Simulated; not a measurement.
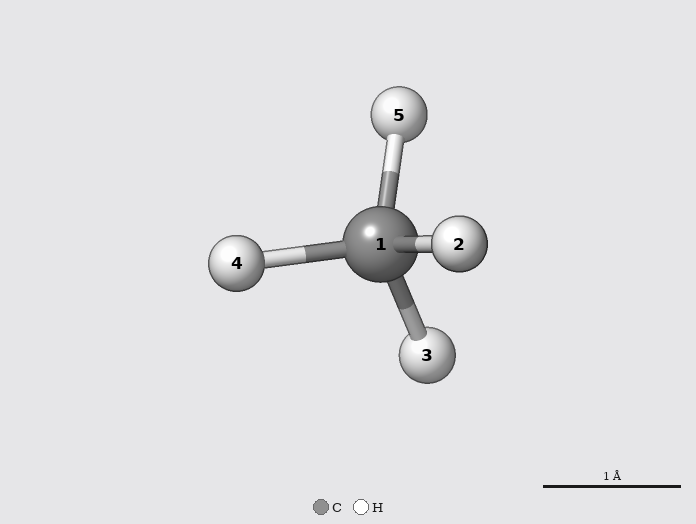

Orthographic view with a scale bar. Computed geometry: PBE0-D4/def2-TZVP optimisation.

Give an XYZ file in the frame of the picture: x to the right, y up, z towards the viewer, origin at the mean of the atomic positions.

```xyz
5
CH4
C    0.00   0.00   0.00
H    0.58   0.00   0.92
H    0.34  -0.81  -0.64
H   -1.06  -0.14   0.23
H    0.14   0.95  -0.52
```

Run time: the PBE0-D4/def2-TZVP relaxation behind this (5 atoms in its input) took 2.8 s of wall time on 4 threads of AMD EPYC. The host was shared, and the program was a development build.
